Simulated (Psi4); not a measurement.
**Run report: AlHClF, interaction calculation**

The run: interaction calculation of AlHClF, SMILES [AlH].FCl. Method and program: SAPT0/jun-cc-pVTZ, RHF (Psi4 1.11).

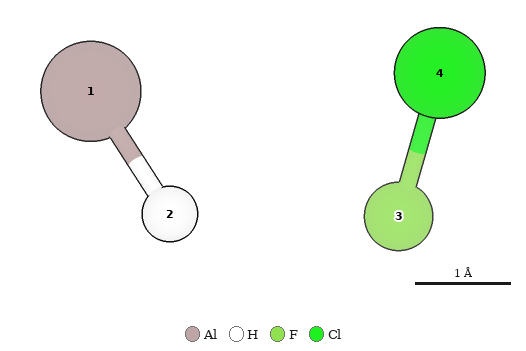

The input geometry (ball-and-stick view, seen at a tilt; atoms are numbered from 1 in the order of the input). Sticks mark near contacts. Bond lengths as drawn: Al–H 1.61 Å and Cl–F 1.68 Å.

**Input (calc.py)**
```python
import psi4

psi4.set_memory('100 MB')
psi4.set_num_threads(1)
psi4.set_output_file('output.dat', False)

molecule = psi4.geometry("""
0 1
Al     0.000000     0.000000    -0.806740
H      0.000000     0.000000     0.806740
--
0 1
F      1.195420    -2.045330     1.794250
Cl     2.655920    -1.807950     0.993900
units angstrom
symmetry c1
no_reorient
no_com
""")

psi4.set_options({
    'basis': 'jun-cc-pVTZ',
    'scf_type': 'df',
    'freeze_core': 'true',
})

e = psi4.energy("sapt0")
print(f'sapt0 energy: {e:.10f} Eh')
for k, v in sorted(psi4.core.scalar_variables().items()):
    print(f'{k:45s} {v:18.10f}')
```

Launch command:
```bash
python calc.py
```

**The program's output**
```
psi4.driver.p4util.exceptions.ValidationError: set_memory(): Requested 95.4 MiB (1e+02 MB); minimum 250 MiB (263 MB). Please, sir, I want some more.
```

**What the run reported**

- outcome: refused by the program
- hardware: 1 thread of AMD EPYC (Zen 3), 24 GiB of memory available, shared host

**What went wrong**

Some settings of this run were drawn to be unusual or wrong (memory_mb set to 100). The program refused the input: “psi4.driver.p4util.exceptions.ValidationError: set_memory(): Requested 95.4 MiB (1e+02 MB); minimum 250 MiB (263 MB). Please, sir, I want some more.”

The Psi4 run behind this (4 atoms in its input) lasted 1.1 s of wall time on one thread of AMD EPYC 7B13 (Zen 3). The machine was shared with other jobs.
